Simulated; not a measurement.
**A low-energy model for NaCuBr3 (cubic perovskite) (Pm-3m): bands, U and J**

How strongly is the local Coulomb interaction screened in NaCuBr3 (cubic perovskite) (Pm-3m)?

Program: an electronic-structure code. Level of theory: non-magnetic PBEsol, then constrained RPA, plane waves, PAW. Results are calculated unless marked as measured.

The structure was built from a prototype and need not be the compound's stable phase.

### Step 1. The structure

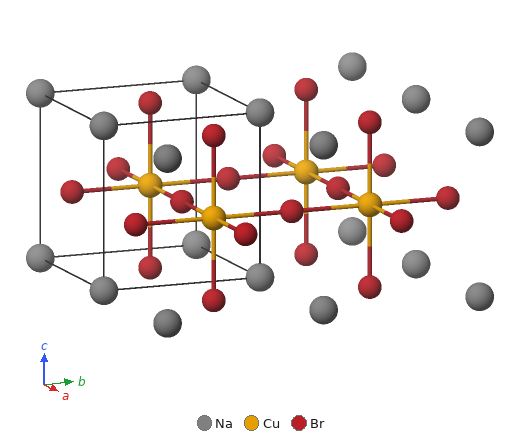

The starting structure, seen slightly off an axis (sodium grey, copper orange, bromine red). 2×2×1 cells are drawn. Some periodic images of atoms are drawn too.

The structure was relaxed with PBEsol. The structure type comes from a generator and need not be one that this composition takes. The structure was generated from a model, not taken from a measurement. The runs that relaxed it are not among those shown. The program's search for lower electronic states was switched off, so nothing shows that the state found is the lowest. The default PAW set here is soft_2. Its files were made with PBE.

### Step 2. PBEsol bands and orbital weights

This step: DFT, PBEsol, plane waves, PAW.

Contents of input.yaml:

```yaml
crystal:
  lattice:
    - [0.0, -5.01272571, 0.0]
    - [0.0, 0.0, 5.01272571]
    - [-5.01272571, 0.0, 0.0]
  atoms:
    - { symbol: Na, position: [0.0, 0.0, 0.0] }
    - { symbol: Cu, position: [0.5, 0.5, 0.5] }
    - { symbol: Br, position: [0.5, 0.5, 0.0] }
    - { symbol: Br, position: [0.5, 0.0, 0.5] }
    - { symbol: Br, position: [0.0, 0.5, 0.5] }
kpoints:
  mp_grid: { grid: [6, 6, 6] }
  band_path:
    path:
      - [[0.0, 0.0, 0.0], [0.0, 0.5, 0.0], [0.5, 0.5, 0.0], [0.0, 0.0, 0.0], [0.5, 0.5, 0.5], [0.0, 0.5, 0.0]]
      - [[0.5, 0.5, 0.5], [0.5, 0.5, 0.0]]
    npoints: 10
hamiltonian:
  xc: pbesol
scf:
  occupations: { method: gaussian, width: 0.08 }
  n_extra_bands: 19
  max_iter: 150
  lower_state_search: "off"
output:
  eigenvalues: true
  forces: true
  stress: true
  fatbands: true
  write_density: true
  write_potential: true
  elf: true
  volumetric_format: npy
```

Started as:

```bash
> dft run input.yaml --threads 4 --pin off --max-ram 9216MiB --backend cpu --events-out ev --progress --plain --runs-dir out
```

Numbers of over 12 decimals in the logs are rounded to 6 here.

Output:

```text
scf.n_extra_bands = 19 over 25 filled bands (N_el = 49.0): the run solves 44 bands
Engine: dft, x86_64-unknown-linux-gnu
Pseudopotentials: kind: paw
Pseudopotential: Na, paw, valence charge 9, recommended cutoff 420 eV (normal), Na.paw
Pseudopotential: Cu, paw, valence charge 19, recommended cutoff 420 eV (normal), Cu.paw
Pseudopotential: Br, paw, valence charge 7, recommended cutoff 420 eV (normal), Br.paw
Functional definition: PBEsol
  exchange = pbesol_x
  correlation = pbesol_c
Crystal: 5 atoms, lattice volume = 125.957 Å³
Basis set: ecut = 420 eV, 2517 PW (Γ), exchange–correlation on 72×72×72 points (8 copies of the dense FFT grid, shifted against one another)
Bands: 44, of which v1, the nominal top of the filled ones, is band 25 counted from 1 (24 counted from 0)
Symmetry: 48 space group operations
Space group: Pm-3m (ITA 221), of the structure as read, at distance tolerance 5.0e-5 Å
k-points: 20 of 216
Non-local potential: Na, projectors of the file, l = 0: 3, l = 1: 2, l = 2: 1
Non-local potential: Cu, projectors of the file, l = 0: 3, l = 1: 2, l = 2: 3, l = 3: 1
Non-local potential: Br, projectors of the file, l = 0: 2, l = 1: 2, l = 2: 2
PAW form: soft (Blöchl's): semilocal exchange-correlation on the pseudo side does not see the compensation charge
PAW frozen core: Na, regenerated for the run's functional, and the local potential with it (the file was generated under x = pbe(κ = 0.804, μ = 0.219515), c = pbe(β = 0.066725))
PAW frozen core: Cu, regenerated for the run's functional, and the local potential with it (the file was generated under x = pbe(κ = 0.804, μ = 0.219515), c = pbe(β = 0.066725))
PAW frozen core: Br, regenerated for the run's functional, and the local potential with it (the file was generated under x = pbe(κ = 0.804, μ = 0.219515), c = pbe(β = 0.066725))
PAW one-centre angular grid: Na, 110 points (default); XC on 64 Gauss nodes
PAW one-centre angular grid: Cu, 590 points (default); XC on 64 Gauss nodes
PAW one-centre angular grid: Br, 110 points (default); XC on 64 Gauss nodes
Initial density: superposition of atomic densities (neutral atoms: chi_scale 0, normalization atom), corrected by the library's trained network
Initial wavefunctions: pseudopotential atomic-orbital guess
Functional: x = pbesol(κ = 0.804, μ = 0.123457), c = pbesol(β = 0.046)
SCF iter   1: F=—  HF=-16277.549648 eV  |F-HF|=—  |Δ(HF+E_count)|=         —  Δρ=4.61e-3  dr2=1.68e-2  ethr=1.77e-3  ⟨swp⟩=6.4  Hψ=4318  notcnv=0  defer=131
preconditioner: auto → LDOS  [metal: Δε(μ)=0.038 eV  Ē_g=14.283 eV  σ=0.080 eV  W_gap=0.25  n_scr=26 (ndim 8)  ℏωp=19.0 eV  f_vac=0.093  D(μ)=3.59/eV (n_scr^D=26)  β→1.0]
SCF iter   2: F=—  HF=-16277.548991 eV  |F-HF|=—  |Δ(HF+E_count)|=   6.57e-4  Δρ=2.83e-3  dr2=4.61e-3  ethr=3.44e-5  ⟨swp⟩=2.4  Hψ=1624  notcnv=0  defer=198
SCF iter   3: F=—  HF=-16277.547207 eV  |F-HF|=—  |Δ(HF+E_count)|=   1.78e-3  Δρ=1.79e-3  dr2=2.52e-3  ethr=9.40e-6  ⟨swp⟩=2.0  Hψ=1163  notcnv=0  defer=198
SCF iter   4: F=—  HF=-16277.547041 eV  |F-HF|=—  |Δ(HF+E_count)|=   1.66e-4  Δρ=1.37e-3  dr2=1.65e-3  ethr=5.14e-6  ⟨swp⟩=1.0  Hψ=622  notcnv=0  defer=198
SCF iter   5: F=—  HF=-16277.546888 eV  |F-HF|=—  |Δ(HF+E_count)|=   1.53e-4  Δρ=9.38e-4  dr2=8.44e-4  ethr=3.36e-6  ⟨swp⟩=1.0  Hψ=622  notcnv=0  defer=198
SCF iter   6: F=—  HF=-16277.546754 eV  |F-HF|=—  |Δ(HF+E_count)|=   1.35e-4  Δρ=2.28e-4  dr2=4.67e-5  ethr=1.72e-6  ⟨swp⟩=2.0  Hψ=706  notcnv=0  defer=198
SCF iter   7: F=—  HF=-16277.546680 eV  |F-HF|=—  |Δ(HF+E_count)|=   7.36e-5  Δρ=4.92e-5  dr2=1.47e-6  ethr=9.52e-8  ⟨swp⟩=2.0  Hψ=775  notcnv=0  defer=198
SCF iter   8: F=-16277.546682 eV  HF=-16277.546682 eV  |F-HF|=4.99e-8  |Δ(HF+E_count)|=   1.89e-6  Δρ=8.94e-6  dr2=3.97e-8  ethr=2.04e-10  ⟨swp⟩=16.6  Hψ=7333  notcnv=0
SCF 1 converged in 8 iterations: F = -16277.546682 eV  dr2 = 3.97e-8
  greatest PAW one-centre occupation: 1.000 electrons in one spin orbital (limit 2), on the Cu atom at site 1 (counted from 0), in its partial waves of l = 0
NSCF: frozen V_eff on 62 k-points
SCF converged after 8 iterations
Free energy (F): -16277.546682 eV
Harris-Foulkes:  -16277.546682 eV  (|F-HF|=4.99e-8)
Internal energy: -16277.535148 eV  (E = F + TS)
E sigma→0 (E₀):  -16277.540915 eV
Entropy (-TS):   -0.011534 eV (-2.307 meV/atom)
Fermi energy:    4.331986 eV
--- Per-component energies (eV) ---
  E_band       = -828.527075
  E_kinetic    = 819.907990
  E_local      = -8538.919143  (includes V_loc(G=0)·N_el)
  E_nonlocal   = 724.955138
  E_hartree    = 3585.902389
  E_xc         = -910.416818
  E_vxc        = -474.570544  (∫ρ·V_xc dr)
  E_paw        = -8493.059071  (= ΣΔE_a)
  E_vpaw       = -531.715265  (= ΣTr[D̂ρ^β])
  E_aug_tail   = 0.000329  (compensation charges beyond the density's cutoff)
  E_ewald      = -3466.443670
  E_core_change = 0.537707  (= ΣΔE_core)
  E_smearing   = -0.011534  (= −TS)
  E_closure    = -0.000000  (closes the sum)
  Σ components = -16277.546682   (vs F -16277.546682, Δ=0.00e0)
--- Forces (eV/Å), atoms counted from 1 ---
  atom   1  Na    -0.00000000    -0.00000000     0.00000000
  atom   2  Cu    -0.00000000     0.00000000    -0.00000000
  atom   3  Br    -0.00000000    -0.00000000     0.00000000
  atom   4  Br    -0.00000000     0.00000000     0.00000000
  atom   5  Br    -0.00000000     0.00000000     0.00000000
  max |Σ_I F_I| component: 5.69e-28 eV/Å
--- Stress (GPa, compression-positive) ---
       -0.177227      -0.000000       0.000000
       -0.000000      -0.177227       0.000000
        0.000000       0.000000      -0.177227
  P = ⅓ Tr σ = -0.1772 GPa (-1.772 kbar)
--- Band table (eV; the first three rows and the last of 20) ---
  k-point 0: bands = [... 21 lower, 2.7978, 3.2186, 3.2186, 3.2186, 5.7326, 7.1051, 10.6567, 10.6567, ... 15 higher]
  k-point 1: bands = [... 21 lower, 2.8402, 2.9823, 3.1882, 3.1882, 6.3105, 7.5935, 10.6462, 11.0881, ... 15 higher]
  k-point 2: bands = [... 21 lower, 2.9227, 2.9227, 3.1216, 3.1216, 7.6106, 8.7198, 10.2606, 11.9675, ... 15 higher]
  k-point 19: bands = [... 21 lower, 3.8618, 3.8618, 5.0387, 5.0387, 7.6075, 9.8599, 9.8599, 9.8599, ... 15 higher]
```

Wall time 3.3 s (4 threads of AMD EPYC 9R45, shared host); peak memory 0.6 GiB.

In the SCF lines HF is the Harris–Foulkes energy and dr2 the Hartree energy of the density residual, in eV; the loop may stop once dr2 is under the threshold and the program's other checks hold. Hψ counts applications of the Hamiltonian.

This step gave:

| Item | Value |
| --- | --- |
| pressure | -0.1772 GPa |

The electronic bands at the labelled points (eV, zero at the Fermi level):

```tsv
point	band 22	band 23	band 24	band 25	band 26	band 27	band 28	band 29
Γ	-1.53	-1.11	-1.11	-1.11	1.40	2.77	6.32	6.32
X	-1.36	-1.36	-1.26	-1.26	4.61	4.92	5.28	7.66
M	-1.33	-1.33	-0.49	0.69	5.20	6.35	6.61	6.61
Γ	-1.53	-1.11	-1.11	-1.11	1.40	2.77	6.32	6.32
R	-0.47	-0.47	0.71	0.71	3.28	5.53	5.53	5.53
X	-1.36	-1.36	-1.26	-1.26	4.61	4.92	5.28	7.66
jump to R	-0.47	-0.47	0.71	0.71	3.28	5.53	5.53	5.53
M	-1.33	-1.33	-0.49	0.69	5.20	6.35	6.61	6.61
```

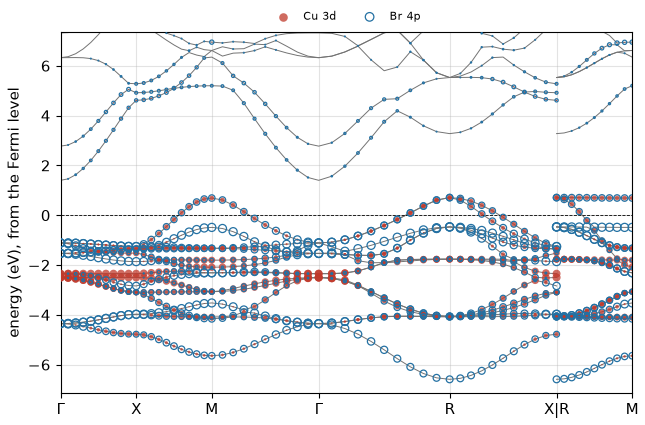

Electronic bands along the path; dots are coloured as in the legend, and their area grows with the weight.

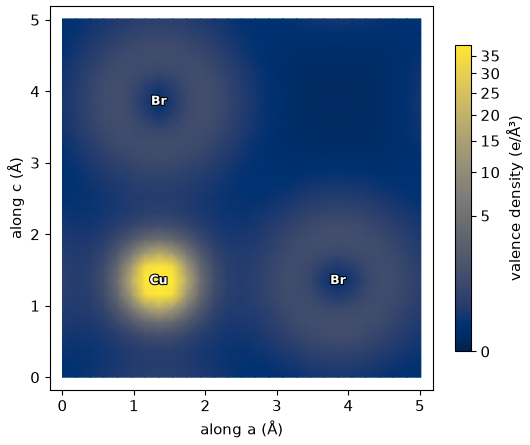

Valence density in the ac plane at fractional y = 0.500, with atoms of Cu and Br within 0.2 Å of it. It is the smooth field of the valence electrons, not physical close to the nuclei. The map starts off the cell's origin, so that atoms lie inside it. The colour scale is stretched toward low values.

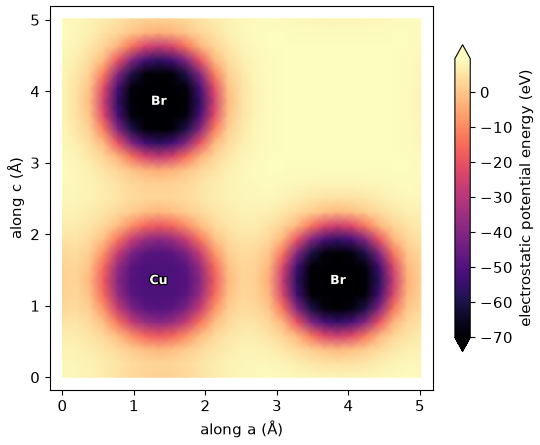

Electrostatic potential energy in the ac plane at fractional y = 0.500, with atoms of Cu and Br within 0.2 Å of it. With pseudopotentials it is smooth inside the atoms' cores, unlike the true potential. The map starts off the cell's origin, so that atoms lie inside it.

### Step 3. Constrained RPA: Cu d + anion p, bands v14 to v1, 4×4×4 mesh, medium accuracy

Constrained RPA screens the interaction with every transition except those inside the target bands, which a later many-body model would treat itself.

This step: constrained RPA on PBEsol, plane waves, PAW.

input.yaml, the sections that differ from step 2:

```yaml
kpoints:
  mp_grid: { grid: [6, 6, 6] }
output:
  crpa:
    kmesh: [4, 4, 4]
    target_bands: [v14, v1]
    projections: [{ species: Cu, l: d, shell: 3 }, { species: Br, l: p, shell: 4 }]
  local_orbitals:
    kmesh: [8, 8, 8]
    orbitals: [{ species: Cu, l: d, shell: 3 }, { species: Br, l: p, shell: 4 }]
    window: { bands: [v14, v1] }
    seedname: lo
# crystal, hamiltonian, scf: as in step 2
```

Output:

```text
[...]
Crystal: 5 atoms, lattice volume = 125.957 Å³
Basis set: ecut = 420 eV, 2517 PW (Γ)
Bands: 44, of which v1, the nominal top of the filled ones, is band 25 counted from 1 (24 counted from 0)
Symmetry: 48 space group operations
[...]
k-points: 20 of 216
[...]
SCF iter   1: F=—  HF=-16277.549579 eV  |F-HF|=—  |Δ(HF+E_count)|=         —  Δρ=4.61e-3  dr2=1.68e-2  ethr=1.77e-3  ⟨swp⟩=6.4  Hψ=4318  notcnv=0  defer=131
[...]
SCF iter   8: F=-16277.546675 eV  HF=-16277.546675 eV  |F-HF|=4.54e-8  |Δ(HF+E_count)|=   1.90e-6  Δρ=8.62e-6  dr2=3.74e-8  ethr=2.04e-10  ⟨swp⟩=10.5  Hψ=4597  notcnv=0
SCF 1 converged in 8 iterations: F = -16277.546675 eV  dr2 = 3.74e-8
[...]
NSCF: frozen V_eff on 38 k-points
[...]
cRPA screening: q 1/64
cRPA screening: q 2/64
cRPA screening: q 8/64 (q-point 3)
cRPA screening: q 11/64 (q-point 6)
cRPA screening: q 17/64 (q-point 7)
cRPA screening: q 29/64 (q-point 8)
cRPA screening: q 35/64 (q-point 11)
cRPA screening: q 38/64 (q-point 22)
cRPA screening: q 40/64 (q-point 23)
cRPA screening: q 46/64 (q-point 24)
cRPA screening: q 52/64 (q-point 27)
cRPA screening: q 58/64 (q-point 28)
cRPA screening: q 64/64 (q-point 43)
SCF converged after 8 iterations
Free energy (F): -16277.546675 eV
[...]
Internal energy: -16277.535142 eV  (E = F + TS)
E sigma→0 (E₀):  -16277.540908 eV
Entropy (-TS):   -0.011534 eV (-2.307 meV/atom)
Fermi energy:    4.331982 eV
[...]
--- Band table (eV; the first three rows and the last of 20) ---
  k-point 0: bands = [... 21 lower, 2.7978, 3.2186, 3.2186, 3.2186, 5.7326, 7.1051, 10.6569, 10.6569, ... 15 higher]
  k-point 1: bands = [... 21 lower, 2.8402, 2.9823, 3.1882, 3.1882, 6.3105, 7.5935, 10.6464, 11.0882, ... 15 higher]
  k-point 2: bands = [... 21 lower, 2.9227, 2.9227, 3.1216, 3.1216, 7.6106, 8.7198, 10.2607, 11.9674, ... 15 higher]
  k-point 19: bands = [... 21 lower, 3.8618, 3.8618, 5.0387, 5.0387, 7.6074, 9.8599, 9.8599, 9.8599, ... 15 higher]
--- cRPA (band scheme, projected local orbitals): target bands 12..25 (1-based), 14 Wannier function(s), 4×4×4 mesh, 50 bands' worth read of 55 solved, ecut_chi 136.0 eV, v(q+G=0) probe_charge, pair densities all_electron ---
  bands read: the sum over 50 bands ends inside a degenerate multiplet in 2 slots, whose members it reads at an even weight; the widest, k=0: bands 49 to 51 (counted from 1) at 2/3 each
  χ-basis size per q: N_G = 432..468
  window electrons = 27.0000, filled by tetrahedron_uncorrected; constrained ε̄⁻¹(q = 0, 0) head = 0.288255; min gauge Gram eig = 0.6531
  Kanamori averages over each shell's own Wannier functions (sites counted from 0, functions from 1):
  Each shell's averages of U are screened by what lies outside the whole window alone: parameters of one model of all the shells.
    Site 1, 3D, 5 of 5 d orbitals (Wannier functions 1, 2, 3, 4, 5; wannier90's mr 1, 2, 3, 4, 5):
      screened: U = 8.2266 eV, U' = 6.6699 eV, J = 0.7789 eV
      screened, to within: U = 2.7e-2 eV, U' = 2.7e-2 eV, J = 1.2e-3 eV
      bare: V = 27.1688 eV, V' = 25.2888 eV, J = 0.9383 eV
    Site 2, 4P, 3 of 3 p orbitals (Wannier functions 6, 7, 8; wannier90's mr 1, 2, 3):
      screened: U = 4.7702 eV, U' = 3.8558 eV, J = 0.4260 eV
      screened, to within: U = 6.3e-3 eV, U' = 6.3e-3 eV, J = 7.4e-4 eV
      bare: V = 11.9309 eV, V' = 10.5457 eV, J = 0.6433 eV
    Site 3, 4P, 3 of 3 p orbitals (Wannier functions 9, 10, 11; wannier90's mr 1, 2, 3):
      screened: U = 4.7702 eV, U' = 3.8558 eV, J = 0.4260 eV
      screened, to within: U = 6.3e-3 eV, U' = 6.3e-3 eV, J = 7.4e-4 eV
      bare: V = 11.9309 eV, V' = 10.5457 eV, J = 0.6433 eV
    Site 4, 4P, 3 of 3 p orbitals (Wannier functions 12, 13, 14; wannier90's mr 1, 2, 3):
      screened: U = 4.7702 eV, U' = 3.8558 eV, J = 0.4260 eV
      screened, to within: U = 6.3e-3 eV, U' = 6.3e-3 eV, J = 7.4e-4 eV
      bare: V = 11.9309 eV, V' = 10.5457 eV, J = 0.6433 eV
  Hermiticity witness max|P − P†| over intra, direct and exchange elements: 1.33e-14 eV (screened), 8.88e-16 eV (bare)
  Reality witness max|Im| over intra, direct and exchange elements: 4.54e-8 eV (screened), 3.66e-12 eV (bare)
```

Elapsed: 2.8 min, on 4 threads; peak memory 1.1 GiB.

Numbers from this step:

```yaml
u: 8.227 eV
u_prime_inter_orbital: 6.670 eV
j: 0.7789 eV
bare_v: 27.17 eV
bare_j: 0.9383 eV
stated_bound_on_u: 0.02688 eV
u_over_bare_v: 0.3028
electrons_in_the_window: 27.00
head_of_the_constrained_inverse_dielectric_matrix: 0.2883
least_eigenvalue_of_the_projection_s_overlap: 0.6531
target_functions: 14
bands_in_the_sums: 50
r_m_s_miss_of_the_model_bands: 7.33e-5 eV
width_of_the_target_bands: 7.297 eV
weight_of_the_projected_orbitals_in_the_window: 0.9653
```

On the Cu d shell, screening brings the on-site interaction from 27.2 eV down to U = 8.23 eV.

(Part 1 of 2 ends here.)

[Paths, hosts, dates, memory and timing lines, banners, echoed tables and standing remarks are left out of the program output.]

[Logs are printed without paths, hosts, clocks, repeated set-up lines and the standing remarks that a program may print on its own settings, such as how far it seeks lower states.]

[Runs of the session that timed out or met a known fault of the program may be left out.]

[Hosts, paths, dates, database ids (printed as entryN), source tags and the programs' standing remarks are cut or masked in the printed files.]
